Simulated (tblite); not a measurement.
C$_{4}$H$_{9}$FNSi$_{2}$: geometry relaxation (part 1 of 2)

System: C$_{4}$H$_{9}$FNSi$_{2}$, multiplicity 2.
Method: GFN2-xTB geometry optimisation, gas phase (tblite 0.8.0).

It belongs to a series of runs on one base structure; here: H removed from sp3 C.

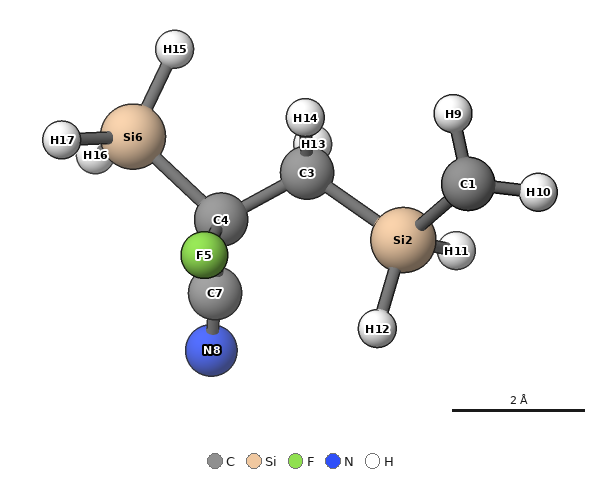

Fig. 1: The structure as given in the input (ball-and-stick view, seen at a tilt; atoms are numbered from 1 in the order of the input).

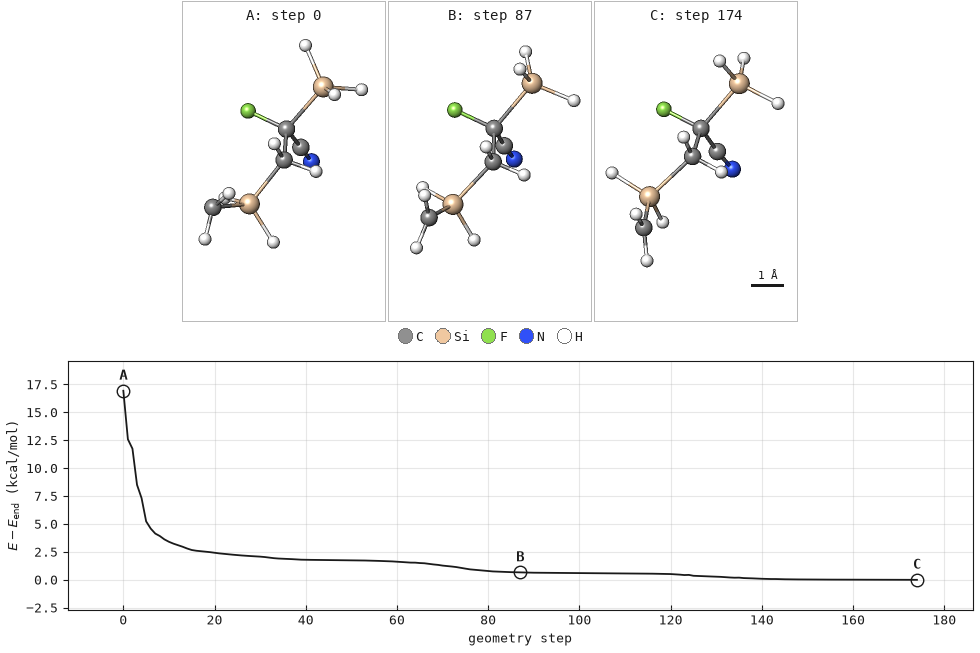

Fig. 2: Frames of the relaxation (ball-and-stick view, seen at an oblique angle) above the curves, on which the letters mark them (steps are counted from 0).

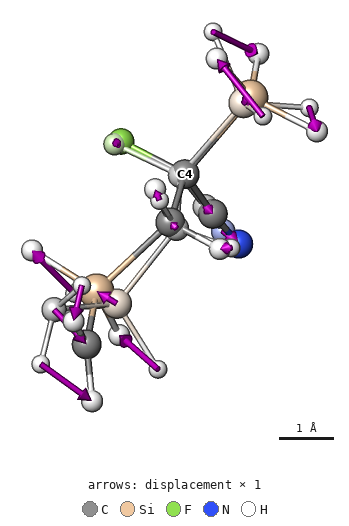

Fig. 3: Start (faint) and end (solid) with the displacements as pink arrows, at true length (ball-and-stick view, seen at an oblique angle). The two geometries are laid on each other by the best rigid fit. H12 moves most after the best rigid fit: 1.48 Å. By element the largest moves are H 1.48 Å, C 0.90 Å, N 0.47 Å, Si 0.45 Å, F 0.19 Å. Among the contacts that change: Si2–C3 1.830 → 1.930 Å, C4–Si6 1.885 → 1.946 Å, C1–Si2 1.887 → 1.840 Å, C4–C7 1.479 → 1.437 Å. Among the angles that change: Si2–C1–H9 106.7° → 122.9°, Si2–C1–H10 112.5° → 122.5°, H9–C1–H10 108.4° → 114.6°. After 174 geometry steps the energy has fallen by 16.9 kcal/mol. The largest force component goes from 2.2 to 0.01 eV/Å. (Atoms are counted from 1 in the order of the input.)

The input and output of the run follow.

Input:
```
{"job": {"kind": "relax", "xc": "GFN2-xTB", "basis": "xTB"}, "charge": 0, "multiplicity": 2}
C      3.078100    -0.218800     0.907900
Si     1.616100    -0.836900    -0.112400
C      0.242300     0.353200     0.096600
C     -1.062200    -0.242100     0.524100
F     -0.970200    -0.885900     1.761400
Si    -2.295600     1.173200     0.693600
C     -1.584500    -1.248100    -0.426600
N     -1.970600    -2.034900    -1.152200
H      2.966600     0.873500     0.990800
H      4.032100    -0.430000     0.437700
H      1.977200    -0.946900    -1.527300
H      1.228400    -2.188500     0.370400
H      0.056000     0.877900    -0.858100
H      0.541700     1.114600     0.837000
H     -1.560500     2.443900     0.509600
H     -3.286300     1.086800    -0.388300
H     -3.015700     1.120900     1.975000
```

The first line tells a small driver script what to run in tblite; the rest is the geometry in Å.

Run as:
```bash
OMP_NUM_THREADS=1 python <driver script> task.json out
```

Output:
```
step      E/eV     max force
  0    -655.82102    2.885
  1    -656.00956    3.305
  2    -656.04615    4.416
  3    -656.18643    0.781
  4    -656.23825    0.677
  5    -656.32846    1.026
  6    -656.35641    0.557
  7    -656.37583    0.254
  8    -656.38545    0.353
  9    -656.39843    0.366
 10    -656.40781    0.217
 11    -656.41509    0.194
 12    -656.42097    0.198
 13    -656.42705    0.217
 14    -656.43396    0.201
 15    -656.43969    0.148
 16    -656.44257    0.118
 17    -656.44425    0.090
 18    -656.44592    0.100
 19    -656.44802    0.129
 20    -656.45046    0.125
 21    -656.45274    0.123
 22    -656.45456    0.112
 23    -656.45621    0.127
 24    -656.45795    0.116
 25    -656.45957    0.089
 26    -656.46098    0.087
 27    -656.46225    0.086
 28    -656.46337    0.083
 29    -656.46435    0.080
 30    -656.46546    0.074
 31    -656.46703    0.107
 32    -656.46921    0.137
 33    -656.47141    0.108
 34    -656.47283    0.089
 35    -656.47358    0.087
 36    -656.47425    0.076
 37    -656.47521    0.089
 38    -656.47636    0.084
 39    -656.47729    0.060
 40    -656.47775    0.037
 41    -656.47795    0.035
 42    -656.47814    0.032
 43    -656.47838    0.038
 44    -656.47866    0.036
 45    -656.47893    0.034
 46    -656.47919    0.042
 47    -656.47943    0.043
 48    -656.47967    0.035
 49    -656.47988    0.030
 50    -656.48004    0.032
 51    -656.48017    0.027
 52    -656.48031    0.029
 53    -656.48053    0.050
 54    -656.48090    0.068
 55    -656.48144    0.069
 56    -656.48204    0.069
 57    -656.48261    0.053
 58    -656.48319    0.070
 59    -656.48403    0.099
 60    -656.48530    0.098
 61    -656.48653    0.102
 62    -656.48747    0.115
 63    -656.48866    0.103
 64    -656.48883    0.160
 65    -656.49035    0.076
 66    -656.49121    0.054
 67    -656.49360    0.077
 68    -656.49577    0.121
 69    -656.49753    0.120
 70    -656.50027    0.121
 71    -656.50187    0.126
 72    -656.50386    0.121
 73    -656.50599    0.124
 74    -656.50915    0.116
 75    -656.51202    0.128
 76    -656.51490    0.103
 77    -656.51656    0.114
 78    -656.51843    0.103
 79    -656.52003    0.092
 80    -656.52172    0.070
 81    -656.52290    0.059
 82    -656.52370    0.053
 83    -656.52427    0.050
 84    -656.52501    0.050
 85    -656.52574    0.061
 86    -656.52625    0.064
 87    -656.52666    0.058
 88    -656.52712    0.051
 89    -656.52760    0.040
 90    -656.52789    0.032
 91    -656.52806    0.029
 92    -656.52821    0.038
 93    -656.52843    0.037
 94    -656.52871    0.039
 95    -656.52900    0.037
 96    -656.52925    0.039
 97    -656.52947    0.041
 98    -656.52964    0.039
 99    -656.52977    0.032
100    -656.52986    0.029
101    -656.52994    0.030
102    -656.53005    0.032
103    -656.53018    0.030
104    -656.53031    0.044
105    -656.53040    0.056
106    -656.53049    0.048
107    -656.53057    0.031
108    -656.53068    0.016
109    -656.53072    0.022
110    -656.53081    0.025
111    -656.53090    0.022
112    -656.53102    0.023
113    -656.53116    0.019
114    -656.53131    0.041
115    -656.53149    0.029
116    -656.53171    0.033
117    -656.53201    0.031
118    -656.53218    0.026
119    -656.53262    0.034
120    -656.53313    0.058
121    -656.53406    0.098
122    -656.53538    0.126
123    -656.53699    0.152
124    -656.53640    0.194
125    -656.53984    0.072
126    -656.54064    0.058
127    -656.54156    0.054
128    -656.54227    0.054
129    -656.54269    0.073
130    -656.54335    0.064
131    -656.54404    0.135
132    -656.54537    0.098
133    -656.54647    0.084
134    -656.54733    0.077
135    -656.54702    0.159
136    -656.54873    0.129
137    -656.54925    0.073
138    -656.54990    0.056
139    -656.55088    0.068
140    -656.55144    0.055
141    -656.55210    0.053
142    -656.55246    0.045
143    -656.55247    0.075
144    -656.55310    0.067
145    -656.55341    0.040
146    -656.55373    0.034
147    -656.55393    0.053
148    -656.55405    0.034
149    -656.55420    0.045
150    -656.55433    0.024
151    -656.55445    0.027
152    -656.55455    0.014
153    -656.55462    0.021
154    -656.55469    0.023
155    -656.55474    0.024
156    -656.55479    0.017
157    -656.55484    0.017
158    -656.55489    0.017
159    -656.55494    0.017
160    -656.55499    0.013
161    -656.55502    0.010
162    -656.55504    0.010
163    -656.55507    0.012
164    -656.55510    0.011
165    -656.55514    0.014
166    -656.55518    0.016
167    -656.55521    0.013
168    -656.55525    0.016
169    -656.55530    0.016
170    -656.55537    0.016
171    -656.55544    0.018
172    -656.55550    0.013
173    -656.55554    0.012
174    -656.55557    0.010
```

Trajectory as extended XYZ (Å, eV, eV/Å), 13 of the 175 frames kept, from step=0 to step=174:
```
17
Properties=species:S:1:pos:R:3:forces:R:3 step=0 energy=-655.82102
C     3.0781   -0.2188    0.9079   -0.6510   0.9950  -1.7490
Si    1.6161   -0.8369   -0.1124    1.7690  -2.2010   0.5920
C     0.2423    0.3532    0.0966   -0.3770   1.4330  -0.1880
C    -1.0622   -0.2421    0.5241   -0.8760  -1.2430  -0.5090
F    -0.9702   -0.8859    1.7614    0.3000  -0.0130   0.0450
Si   -2.2956    1.1732    0.6936   -1.3810   1.1530   0.0880
C    -1.5845   -1.2481   -0.4266    0.9610   1.1270   1.0750
N    -1.9706   -2.0349   -1.1522   -0.3120  -0.3880  -0.4360
H     2.9666    0.8735    0.9908    0.3710  -0.4080   0.6670
H     4.0321   -0.4300    0.4377    0.0950  -0.2510   0.5820
H     1.9772   -0.9469   -1.5273    0.0010   0.0170  -0.1600
H     1.2284   -2.1885    0.3704    0.0350   0.3560  -0.1590
H     0.0560    0.8779   -0.8581    0.0400  -0.0690   0.3740
H     0.5417    1.1146    0.8370   -0.2690  -0.1480  -0.2320
H    -1.5605    2.4439    0.5096   -0.1130  -0.2510   0.1420
H    -3.2863    1.0868   -0.3883    0.1230  -0.0380   0.0280
H    -3.0157    1.1209    1.9750    0.2840  -0.0700  -0.1590
17
Properties=species:S:1:pos:R:3:forces:R:3 step=14 energy=-656.43396
C     3.1232   -0.0836    0.6364    0.0110  -0.0080   0.0650
Si    1.6728   -0.8997   -0.1621    0.0570   0.0150   0.1000
C     0.2449    0.3497    0.0681   -0.1060   0.1220  -0.0140
C    -1.1021   -0.2191    0.5137    0.0600  -0.1260  -0.0680
F    -0.9455   -0.8129    1.7788    0.0080   0.0430  -0.0720
Si   -2.4172    1.2084    0.6846    0.0130  -0.0740   0.0080
C    -1.5723   -1.2276   -0.4027    0.0670   0.0270  -0.0220
N    -1.9619   -1.9907   -1.1634    0.0270   0.1120   0.1130
H     3.0452    0.8444    1.1798    0.0250  -0.0580  -0.0120
H     4.1161   -0.4958    0.6016   -0.0170  -0.0190  -0.0150
H     1.9213   -1.0749   -1.5907    0.0040  -0.0350  -0.1980
H     1.2782   -2.1906    0.3935    0.0300  -0.0960   0.1230
H     0.0782    0.8837   -0.8700   -0.0130   0.0200   0.0610
H     0.5321    1.0907    0.8191   -0.0230  -0.0020  -0.0880
H    -1.6489    2.4387    0.5720    0.0550   0.1810   0.0000
H    -3.3542    1.0969   -0.4194   -0.1120  -0.0260  -0.0810
H    -3.0170    1.0944    2.0003   -0.0860  -0.0750   0.1000
17
Properties=species:S:1:pos:R:3:forces:R:3 step=29 energy=-656.46435
C     3.1474   -0.1151    0.6286   -0.0310  -0.0290   0.0250
Si    1.6730   -0.8945   -0.1547   -0.0420  -0.0130  -0.0330
C     0.2613    0.3963    0.0293   -0.0020   0.0280   0.0080
C    -1.0773   -0.1732    0.4904    0.0190  -0.0110  -0.0260
F    -0.8928   -0.7647    1.7522   -0.0190   0.0240  -0.0130
Si   -2.4543    1.1999    0.6900   -0.0040  -0.0040   0.0120
C    -1.5499   -1.1857   -0.4146    0.0160  -0.0300  -0.0140
N    -1.9609   -1.9573   -1.1543    0.0180   0.0460   0.0240
H     3.0860    0.7809    1.2198    0.0720   0.0340   0.0110
H     4.1181   -0.5731    0.5918    0.0470   0.0210  -0.0080
H     1.8611   -1.1353   -1.5917    0.0090  -0.0280  -0.0130
H     1.3459   -2.1639    0.5048   -0.0740   0.0250   0.0030
H     0.0941    0.9195   -0.9142    0.0050  -0.0410   0.0180
H     0.5582    1.1491    0.7623   -0.0310   0.0160  -0.0150
H    -1.7465    2.4816    0.6208   -0.0390  -0.0390   0.0270
H    -3.4030    1.0746   -0.4153    0.0450   0.0000   0.0290
H    -3.0672    0.9728    1.9944    0.0100   0.0000  -0.0350
17
Properties=species:S:1:pos:R:3:forces:R:3 step=44 energy=-656.47866
C     3.1757   -0.1529    0.6350    0.0180   0.0290   0.0040
Si    1.6594   -0.8793   -0.1223    0.0280  -0.0010  -0.0090
C     0.2704    0.4425    0.0019   -0.0010  -0.0190   0.0050
C    -1.0552   -0.1416    0.4776   -0.0200   0.0160   0.0180
F    -0.8550   -0.7231    1.7411    0.0090   0.0030   0.0140
Si   -2.4780    1.1756    0.7015   -0.0150   0.0110   0.0050
C    -1.5171   -1.1617   -0.4230   -0.0010   0.0050  -0.0100
N    -1.9317   -1.9251   -1.1684    0.0090  -0.0170  -0.0080
H     3.1765    0.7473    1.2255   -0.0040  -0.0120  -0.0040
H     4.1400   -0.6198    0.5366   -0.0330  -0.0030  -0.0130
H     1.8520   -1.2011   -1.5422    0.0090  -0.0050  -0.0240
H     1.2324   -2.0954    0.5773   -0.0050  -0.0180   0.0280
H     0.0992    0.9150   -0.9657    0.0010   0.0070   0.0050
H     0.5554    1.2295    0.7016   -0.0100   0.0080  -0.0100
H    -1.8319    2.4892    0.7133    0.0000  -0.0280   0.0090
H    -3.3934    1.0515   -0.4299    0.0230   0.0210   0.0090
H    -3.1058    0.8614    1.9796   -0.0070   0.0030  -0.0200
```

The GFN2-xTB geometry optimisation behind this (17 atoms in its input) took 1.1 s of wall time on one thread of Arm Neoverse V2, with a peak memory of 0.18 GiB. The host was shared, so the time is rough.
